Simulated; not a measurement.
## Geometry relaxation of C2H4AlB (part 2 of 2)

Continued. System: C2H4AlB, SMILES [BH]1C=[CH][AlH]1. Method: RKS B3LYP-D4/def2-SVP. It belongs to a series of runs on one base structure; here: start relaxed.

Geometry of the input (Å):
```
B  -0.9007  0.5888  -0.2960
C  0.5601  0.9826  0.0837
C  0.9893  -0.2841  0.2861
Al -0.5344  -1.2207  -0.0868
H  -1.8943  1.2622  -0.6311
H  1.0587  1.9636  0.1523
H  2.0178  -0.6715  0.5982
H  -1.2043  -2.6780  -0.1622
```

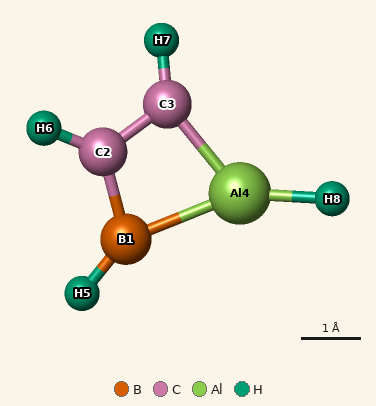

*The geometry at step 12 of the log (ball-and-stick view, seen on its broad side; atoms are numbered from 1 in the order of the input).*

Trajectory as extended XYZ, continued:
```
8
Properties=species:S:1:pos:R:3:forces:R:3 step=4 energy=-9406.77905
B    -1.0522    0.7276   -0.3522    0.0265  -0.0584  -0.0550
C     0.4468    0.8438    0.0490    0.8804   1.2470   0.7413
C     1.0301   -0.3832    0.3099   -0.2415  -0.0369  -0.4187
Al   -0.6635   -1.3369   -0.0705    0.0953   0.0941  -0.0839
H    -1.7813    1.6444   -0.6655    0.0826  -0.1890   0.0672
H     1.0359    1.8251    0.2163   -0.6831  -1.1656  -0.4336
H     2.0994   -0.4880    0.5507   -0.1188   0.0828   0.1378
H    -1.0229   -2.8898   -0.0935   -0.0415   0.0260   0.0449
8
Properties=species:S:1:pos:R:3:forces:R:3 step=5 energy=-9406.84200
B    -1.0326    0.7224   -0.3507   -0.0612   0.0425  -0.0139
C     0.4553    0.8630    0.0804   -0.0062   0.0521  -0.0163
C     1.0253   -0.3763    0.2852    0.1430  -0.0486   0.0559
Al   -0.6527   -1.3332   -0.0985   -0.0085   0.0000  -0.0264
H    -1.7768    1.6191   -0.6527   -0.0299   0.0018  -0.0078
H     1.0277    1.8011    0.1976   -0.0214  -0.0388   0.0046
H     2.0844   -0.4753    0.5652   -0.0055  -0.0138  -0.0065
H    -1.0384   -2.8780   -0.0823   -0.0103   0.0048   0.0106
8
Properties=species:S:1:pos:R:3:forces:R:3 step=6 energy=-9406.84140 accepted=F
B    -1.0290    0.7324   -0.3605   -0.0672  -0.1586   0.0192
C     0.4559    0.8623    0.0876    0.0480   0.0518  -0.0067
C     1.0339   -0.3776    0.2781   -0.0199  -0.0196  -0.0261
Al   -0.6472   -1.3291   -0.1118   -0.0207   0.0496  -0.0059
H    -1.7968    1.6091   -0.6649    0.0682   0.0412   0.0010
H     1.0273    1.7960    0.2246    0.0043   0.0359   0.0117
H     2.0931   -0.4819    0.5535   -0.0024   0.0249   0.0073
H    -1.0449   -2.8683   -0.0624   -0.0104  -0.0253  -0.0006
8
Properties=species:S:1:pos:R:3:forces:R:3 step=7 energy=-9406.84289
B    -1.0330    0.7241   -0.3541   -0.0157  -0.0172  -0.0184
C     0.4556    0.8617    0.0809    0.0041   0.0184   0.0146
C     1.0321   -0.3771    0.2810    0.0192  -0.0133   0.0075
Al   -0.6487   -1.3321   -0.1065   -0.0022   0.0103  -0.0022
H    -1.7830    1.6163   -0.6570    0.0001   0.0062   0.0033
H     1.0244    1.7992    0.2103   -0.0032  -0.0022  -0.0012
H     2.0905   -0.4754    0.5623   -0.0004  -0.0021  -0.0066
H    -1.0458   -2.8737   -0.0727   -0.0019  -0.0001   0.0030
8
Properties=species:S:1:pos:R:3:forces:R:3 step=8 energy=-9406.84300
B    -1.0322    0.7235   -0.3588   -0.0069  -0.0136   0.0160
C     0.4547    0.8615    0.0847    0.0081   0.0044  -0.0045
C     1.0342   -0.3774    0.2785   -0.0093  -0.0006  -0.0070
Al   -0.6476   -1.3318   -0.1089    0.0035   0.0062  -0.0037
H    -1.7832    1.6158   -0.6597    0.0101   0.0022  -0.0081
H     1.0218    1.7993    0.2186   -0.0043   0.0006   0.0050
H     2.0932   -0.4757    0.5568   -0.0011   0.0009  -0.0005
H    -1.0486   -2.8723   -0.0669   -0.0001  -0.0001   0.0028
8
Properties=species:S:1:pos:R:3:forces:R:3 step=9 energy=-9406.84310
B    -1.0320    0.7229   -0.3605    0.0025  -0.0049   0.0143
C     0.4540    0.8615    0.0869   -0.0012  -0.0115   0.0015
C     1.0354   -0.3776    0.2750   -0.0164   0.0065  -0.0132
Al   -0.6467   -1.3317   -0.1117    0.0033  -0.0003   0.0021
H    -1.7817    1.6156   -0.6635    0.0091   0.0004  -0.0088
H     1.0187    1.7995    0.2271    0.0015   0.0073   0.0039
H     2.0948   -0.4760    0.5518    0.0004   0.0020  -0.0006
H    -1.0503   -2.8712   -0.0608    0.0009   0.0005   0.0007
8
Properties=species:S:1:pos:R:3:forces:R:3 step=10 energy=-9406.84373
B    -1.0301    0.7184   -0.3755    0.0842   0.0630   0.0161
C     0.4449    0.8612    0.1151   -0.0040  -0.1289   0.0192
C     1.0469   -0.3798    0.2391   -0.1054   0.1301  -0.0345
Al   -0.6395   -1.3308   -0.1329   -0.0048  -0.0620   0.0376
H    -1.7648    1.6143   -0.7074    0.0127  -0.0229  -0.0101
H     0.9891    1.8020    0.3129   -0.0050  -0.0291  -0.0021
H     2.1109   -0.4801    0.4958    0.0059   0.0165  -0.0125
H    -1.0652   -2.8624   -0.0030    0.0165   0.0333  -0.0136
8
Properties=species:S:1:pos:R:3:forces:R:3 step=11 energy=-9406.84472
B    -1.0290    0.7189   -0.3778    0.0918   0.0490   0.0257
C     0.4399    0.8612    0.1313    0.0116  -0.1495   0.0027
C     1.0487   -0.3799    0.2281   -0.1196   0.1668  -0.0344
Al   -0.6395   -1.3303   -0.1328   -0.0115  -0.0665   0.0292
H    -1.7567    1.6127   -0.7308    0.0213  -0.0237  -0.0059
H     0.9799    1.8014    0.3445   -0.0112  -0.0422   0.0024
H     2.1169   -0.4806    0.4678   -0.0014   0.0208  -0.0102
H    -1.0680   -2.8604    0.0139    0.0190   0.0454  -0.0095
8
Properties=species:S:1:pos:R:3:forces:R:3 step=12 energy=-9406.84325 accepted=F
B    -1.0191    0.7199   -0.3956    0.1107   0.0464   0.0588
C     0.4154    0.8596    0.2057    0.1679  -0.3723  -0.0674
C     1.0555   -0.3798    0.1643   -0.1851   0.5205   0.0299
Al   -0.6396   -1.3301   -0.1393   -0.0350  -0.0542   0.0005
H    -1.7112    1.6070   -0.8426    0.1167  -0.0980   0.0526
H     0.9294    1.7944    0.5141   -0.0791  -0.2220  -0.0509
H     2.1421   -0.4799    0.3279   -0.1383   0.0568  -0.0142
H    -1.0804   -2.8483    0.1097    0.0422   0.1227  -0.0092
8
Properties=species:S:1:pos:R:3:forces:R:3 step=13 energy=-9406.84768
B    -1.0211    0.7195   -0.3816    0.0055   0.0148   0.0374
C     0.4279    0.8610    0.1677   -0.0362  -0.0669   0.0197
C     1.0459   -0.3756    0.1923   -0.0060   0.0412   0.0535
Al   -0.6477   -1.3318   -0.1158    0.0190   0.0016  -0.0806
H    -1.7233    1.6080   -0.7916    0.0029  -0.0047  -0.0137
H     0.9576    1.7939    0.4298   -0.0033  -0.0268  -0.0239
H     2.1224   -0.4722    0.3928    0.0124  -0.0035  -0.0254
H    -1.0694   -2.8599    0.0505    0.0058   0.0442   0.0330
8
Properties=species:S:1:pos:R:3:forces:R:3 step=14 energy=-9406.84939
B    -1.0137    0.7183   -0.3903    0.0029   0.0035   0.0530
C     0.4076    0.8556    0.2240    0.0201  -0.0995  -0.0593
C     1.0426   -0.3741    0.1727    0.0896   0.1277  -0.1044
Al   -0.6455   -1.3344   -0.1388   -0.0195   0.0223   0.0361
H    -1.6870    1.6050   -0.8567    0.0566  -0.0444   0.0092
H     0.9287    1.7838    0.5214   -0.0398  -0.0665   0.0133
H     2.1349   -0.4632    0.2969   -0.1216   0.0088   0.0582
H    -1.0755   -2.8481    0.1149    0.0117   0.0482  -0.0060
8
Properties=species:S:1:pos:R:3:forces:R:3 step=15 energy=-9406.85041
B    -1.0132    0.7182   -0.3950    0.0174   0.0208  -0.0677
C     0.4006    0.8495    0.2343    0.0936  -0.1646  -0.0582
C     1.0499   -0.3714    0.1234    0.0094   0.1861   0.1463
Al   -0.6426   -1.3335   -0.1552    0.0055   0.0453   0.0365
H    -1.6713    1.6054   -0.8841    0.0481  -0.0551   0.0624
H     0.9065    1.7692    0.5850   -0.0562  -0.1163  -0.0170
H     2.1398   -0.4603    0.2744   -0.1408   0.0259  -0.0811
H    -1.0775   -2.8342    0.1615    0.0229   0.0580  -0.0212
8
Properties=species:S:1:pos:R:3:forces:R:3 step=16 energy=-9406.85267
B    -1.0106    0.7171   -0.3999   -0.0335   0.0065  -0.0118
C     0.4030    0.8489    0.2246    0.0600  -0.0790   0.0299
C     1.0491   -0.3727    0.1369    0.0235   0.0978   0.0201
Al   -0.6432   -1.3321   -0.1471    0.0106   0.0365  -0.0056
H    -1.6752    1.6065   -0.8720    0.0374  -0.0372   0.0161
H     0.9078    1.7689    0.5719   -0.0250  -0.0625  -0.0335
H     2.1382   -0.4591    0.2802   -0.0818   0.0084  -0.0148
H    -1.0768   -2.8347    0.1495    0.0088   0.0295  -0.0003
8
Properties=species:S:1:pos:R:3:forces:R:3 step=17 energy=-9406.85292
B    -1.0128    0.7160   -0.4042    0.1081  -0.0554   0.0786
C     0.4008    0.8463    0.2284   -0.0233  -0.0475  -0.0114
C     1.0493   -0.3719    0.1317    0.0116   0.0553   0.0211
Al   -0.6435   -1.3308   -0.1490    0.0187   0.0232  -0.0095
H    -1.6669    1.6071   -0.8744   -0.0396   0.0417  -0.0380
H     0.9027    1.7653    0.5812   -0.0216  -0.0511  -0.0259
H     2.1379   -0.4570    0.2733   -0.0588   0.0037  -0.0136
H    -1.0753   -2.8319    0.1572    0.0048   0.0301  -0.0014
8
Properties=species:S:1:pos:R:3:forces:R:3 step=18 energy=-9406.85349
B    -1.0113    0.7153   -0.4011    0.0316  -0.0278   0.0267
C     0.3986    0.8446    0.2336    0.0115  -0.0022  -0.0026
C     1.0486   -0.3715    0.1326    0.0067   0.0244  -0.0006
Al   -0.6430   -1.3300   -0.1477    0.0052   0.0080  -0.0059
H    -1.6637    1.6054   -0.8804   -0.0103   0.0125  -0.0118
H     0.9012    1.7633    0.5836   -0.0139  -0.0292  -0.0070
H     2.1375   -0.4547    0.2658   -0.0326   0.0019  -0.0014
H    -1.0758   -2.8295    0.1578    0.0018   0.0123   0.0026
8
Properties=species:S:1:pos:R:3:forces:R:3 step=19 energy=-9406.85355
B    -1.0079    0.7117   -0.4013   -0.0226   0.0359  -0.0076
C     0.3963    0.8439    0.2401   -0.0084  -0.0227   0.0035
C     1.0474   -0.3696    0.1256    0.0279  -0.0003   0.0081
Al   -0.6428   -1.3305   -0.1508    0.0134   0.0145   0.0058
H    -1.6546    1.6025   -0.8883   -0.0112   0.0037  -0.0099
H     0.8949    1.7605    0.5985    0.0005  -0.0110   0.0006
H     2.1362   -0.4515    0.2527    0.0024  -0.0045  -0.0038
H    -1.0774   -2.8241    0.1677   -0.0020  -0.0156   0.0033
8
Properties=species:S:1:pos:R:3:forces:R:3 step=20 energy=-9406.85371
B    -1.0090    0.7136   -0.4023   -0.0032   0.0052  -0.0053
C     0.3956    0.8423    0.2407   -0.0023   0.0018   0.0052
C     1.0484   -0.3701    0.1243    0.0030  -0.0003  -0.0030
Al   -0.6423   -1.3294   -0.1510    0.0046   0.0048   0.0008
H    -1.6554    1.6040   -0.8912   -0.0009  -0.0007   0.0006
H     0.8938    1.7577    0.6025    0.0003  -0.0055  -0.0011
H     2.1373   -0.4516    0.2506   -0.0007  -0.0011   0.0007
H    -1.0762   -2.8236    0.1705   -0.0008  -0.0042   0.0020
```

Summary:

| quantity | value |
| --- | --- |
| outcome | converged |
| total energy | −9406.8539 eV |
| mean-field energy | −9406.6045 eV |
| largest force (length of the vector) at the end | 0.008 eV/Å |
| hardware | 1 thread of Arm Neoverse V1, 24 GiB of memory available, shared host |
| wall time | 44 s |
| peak memory | 0.13 GiB |
